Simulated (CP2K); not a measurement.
**A workflow on CH2GaNO (SMILES [H][Ga]([H])[N]=C=O)**

Aim: a geometry optimisation (GFN1-xTB), then the harmonic vibrations, then a saddle-point search of CH2GaNO. 

The calculation is run with CP2K 2026.2.

2 further runs of the same task are left out: 2 set aside as unsound or not needed.

## (1) Starting point

CH2GaNO has 6 atoms, charge 0, and is taken as a singlet. As SMILES, `[H][Ga]([H])[N]=C=O`. All atoms were displaced at random from a relaxed shape. The run starts from this shape.

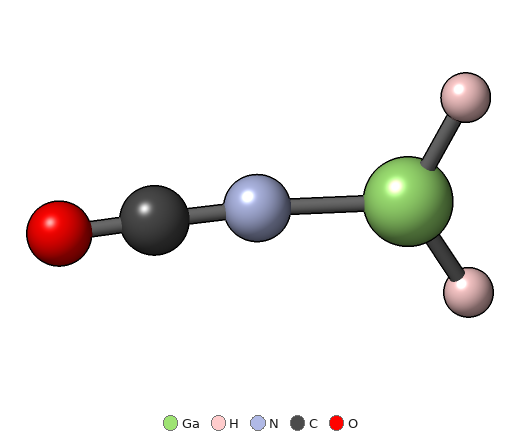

Viewed from a chosen angle; gallium green, hydrogen pink, nitrogen light blue, carbon dark grey, oxygen red.

## (2) A structure relaxation at GFN1-xTB (run 1)

mol.inp reads:

```
&GLOBAL
    PROJECT mol
    RUN_TYPE GEO_OPT
    PRINT_LEVEL LOW
&END GLOBAL

&FORCE_EVAL
    METHOD QUICKSTEP
    &DFT
        CHARGE 0
        MULTIPLICITY 1
        &QS
            METHOD XTB
            EPS_DEFAULT 1.0E-10
            &XTB
                GFN_TYPE 1
                CHECK_ATOMIC_CHARGES F
            &END XTB
        &END QS
        &POISSON
            PERIODIC NONE
            POISSON_SOLVER ANALYTIC
        &END POISSON
        &SCF
            SCF_GUESS ATOMIC
            EPS_SCF 1.0E-07
            MAX_SCF 80
            &DIAGONALIZATION
                ALGORITHM STANDARD
            &END DIAGONALIZATION
            &MIXING
                METHOD BROYDEN_MIXING
                ALPHA 0.3
                NBUFFER 8
            &END MIXING
        &END SCF
        &PRINT
            &MOMENTS
                PERIODIC F
                REFERENCE COM
                MAX_MOMENT 1
            &END MOMENTS
            &MULLIKEN OFF
            &END MULLIKEN
            &HIRSHFELD OFF
            &END HIRSHFELD
        &END PRINT
    &END DFT
    &SUBSYS
        &CELL
            ABC [angstrom] 11.6 12.9 8.1
            PERIODIC NONE
        &END CELL
        &COORD
            Ga     0.652258     1.085177     0.039213
            H      2.195490     1.021471     0.057526
            H     -0.189621     2.379354    -0.015231
            N     -0.283222    -0.439543    -0.045417
            C     -0.891935    -1.513519    -0.001564
            O     -1.431862    -2.520663     0.037748
        &END COORD
        &TOPOLOGY
            &CENTER_COORDINATES
            &END CENTER_COORDINATES
        &END TOPOLOGY
    &END SUBSYS
&END FORCE_EVAL

&MOTION
    &GEO_OPT
        OPTIMIZER BFGS
        MAX_ITER 100
        MAX_FORCE 1.0E-04
        RMS_FORCE 6.7E-05
    &END GEO_OPT
    &PRINT
        &TRAJECTORY
            &EACH
                GEO_OPT 1
            &END EACH
        &END TRAJECTORY
        &FORCES ON
            &EACH
                GEO_OPT 1
            &END EACH
        &END FORCES
        &RESTART OFF
        &END RESTART
        &RESTART_HISTORY OFF
        &END RESTART_HISTORY
    &END PRINT
&END MOTION
```

Run with:

```console
$ OMP_NUM_THREADS=1 cp2k.psmp -i mol.inp -o mol.out
```

The program printed, cut to the lines that bear on the results:

```text
CP2K| version string:                                       CP2K version 2026.2
[...]
 GLOBAL| Method name                                                        CP2K
[...]
 GLOBAL| Run type                                                        GEO_OPT
[...]
                             - Atoms:                                          6
[...]
                             - Spherical basis functions:                     25
[...]
 Number of electrons:                                                         20
[...]
     1 NoMix/Diag. 0.30E+00    0.0     1.33302716       -12.0987237282 -1.21E+01
[...]
  *** SCF run converged in    44 steps ***
[...]
 ENERGY| Total FORCE_EVAL ( QS ) energy [hartree]            -12.421315377808391
[...]
 OPT| Step number                                                              0
[...]
 OPT| Total energy [hartree]                                      -12.4213153778
[...]
 OPT| Step number                                                             12
[...]
 OPT| Total energy [hartree]                                      -12.4282905530
[...]
 OPT| Step number                                                             13
[...]
 OPT| Total energy [hartree]                                      -12.4282909481
[...]
 ***                    GEOMETRY OPTIMIZATION COMPLETED                      ***
[...]
    19 Broy./Diag. 0.30E+00    0.0     0.00000005       -12.4282908543 -1.09E-08
  *** SCF run converged in    19 steps ***
[...]
 TB_DIPOLE| Moment [Debye]          2.38890575       4.11789903       0.00815808
 TB_DIPOLE| Derivative [a.u.]       0.00000000       0.00000000       0.00000000
 ENERGY| Total FORCE_EVAL ( QS ) energy [hartree]            -12.428290854323407
[...]
```

Wall time 0.6 s (1 thread of Arm Neoverse V2, shared host).

Steps, from the record of the run:

```
step  energy from the first frame kept (eV)  largest force (eV/Å)
   1                                 0.0000                1.4795
   2                                -0.0252                0.5346
   3                                -0.0317                0.3770
   4                                -0.0329                0.0522
   5                                -0.0329                0.0143
   6                                -0.0330                0.0314
   7                                -0.0330                0.0326
   8                                -0.0330                0.0166
   9                                -0.0331                0.0150
  10                                -0.0332                0.0394
  11                                -0.0332                0.0433
  12                                -0.0332                0.0236
  13                                -0.0332                0.0041
  14                                -0.0332                0.0041
```

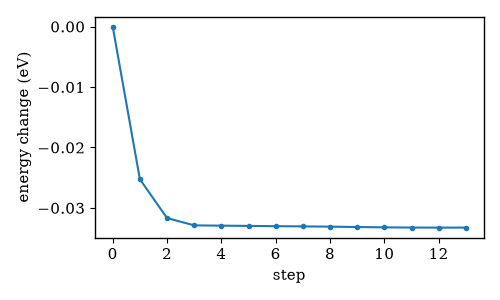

Energy along the run.

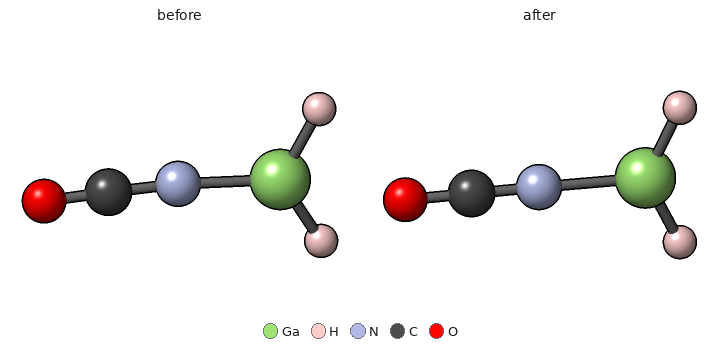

Before and after, at one scale.

After the run. Bond lengths: Ga1–N4 1.876 Å, N4–C5 1.189 Å, C5–O6 1.168 Å, Ga1–H2 1.523 Å, Ga1–H3 1.523 Å. Angles: Ga1–N4–C5 179.4°, N4–C5–O6 179.9°, H2–Ga1–N4 113.5°, H3–Ga1–N4 113.5°, H2–Ga1–H3 132.9°.

## (3) Vibrational wavenumbers at GFN1-xTB (run 2)

molecule.inp reads:

```
&GLOBAL
 PROJECT molecule
 RUN_TYPE VIBRATIONAL_ANALYSIS
 PRINT_LEVEL LOW
&END

&FORCE_EVAL
 METHOD Quickstep
 &DFT
  CHARGE 0
  MULTIPLICITY 1
  ! Quickstep
  &QS
   METHOD XTB
   EPS_DEFAULT 1.0E-10
   &XTB
    GFN_TYPE 1
    CHECK_ATOMIC_CHARGES F
   &END
  &END
  &POISSON
   PERIODIC NONE
   POISSON_SOLVER ANALYTIC
  &END
  ! SCF settings
  &SCF
   SCF_GUESS ATOMIC
   EPS_SCF 1.0E-08
   MAX_SCF 80
   &DIAGONALIZATION
    ALGORITHM STANDARD
   &END
   &MIXING
    METHOD BROYDEN_MIXING
    ALPHA 0.3
    NBUFFER 8
   &END
  &END
  ! extra output
  &PRINT
   &MOMENTS
    PERIODIC F
    REFERENCE COM
    MAX_MOMENT 1
   &END
   &MULLIKEN OFF
   &END
   &HIRSHFELD OFF
   &END
  &END
 &END
 ! structure
 &SUBSYS
  ! box in angstrom
  &CELL
   ABC [angstrom] 11.6 12.9 8.1
   PERIODIC NONE
  &END
  &COORD
   Ga     6.091636     7.670438     4.058213
   H      7.603621     7.489848     4.097064
   H      5.194008     8.900432     4.023775
   N      5.143375     6.051282     4.055349
   C      4.553881     5.018765     4.052209
   O      3.973700     4.005436     4.049337
  &END
  &TOPOLOGY
   &CENTER_COORDINATES
   &END
  &END
 &END
&END

! normal modes by finite differences
&VIBRATIONAL_ANALYSIS
 DX 0.02
 INTENSITIES T
 NPROC_REP 1
 &PRINT
  &PROGRAM_RUN_INFO ON
  &END
 &END
&END
```

Run with:

```console
$ OMP_NUM_THREADS=1 cp2k.psmp molecule.inp > molecule.out
```

The program printed, cut to the lines that bear on the results:

```text
CP2K| version string:                                       CP2K version 2026.2
[...]
 GLOBAL| Method name                                                        CP2K
[...]
 GLOBAL| Run type                                           VIBRATIONAL_ANALYSIS
[...]
                             - Atoms:                                          6
[...]
                             - Spherical basis functions:                     25
[...]
  Dipole moment [Debye]
    X=   -0.00002660 Y=   -0.00006479 Z=   -0.00686041     Total=     0.00686076
 VIB|
[...]
 VIB|Frequency (cm^-1)  3.8080407859E+01    6.8401792417E+01    3.6650938016E+02
 VIB|IR int (KM/Mole)   5.2987880181E-01    5.0399602736E-01    4.9308019350E+01
[...]
 VIB|Frequency (cm^-1)  5.3710702741E+02    6.9530832573E+02    1.4369497963E+03
 VIB|IR int (KM/Mole)   2.0839787819E+01    8.7093150176E+01    2.1724039749E+00
[...]
 VIB|Frequency (cm^-1)  2.0501637110E+03    2.0905234354E+03    2.4479246962E+03
 VIB|IR int (KM/Mole)   1.9818602029E+02    2.1968448776E+01    1.6795565139E+03
[...]
```

Run time: 1.6 s. Hardware: 1 thread of Arm Neoverse V2, shared host.

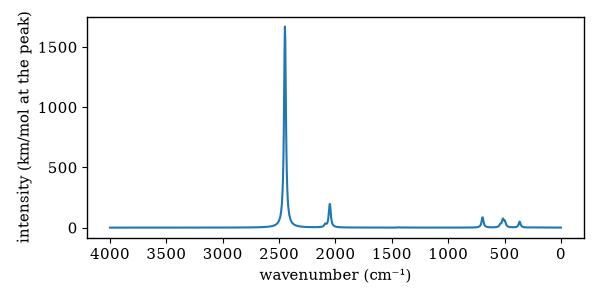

Harmonic infrared spectrum, unscaled, lines broadened by 10 cm⁻¹.

(Part 1 of 2 ends here.)
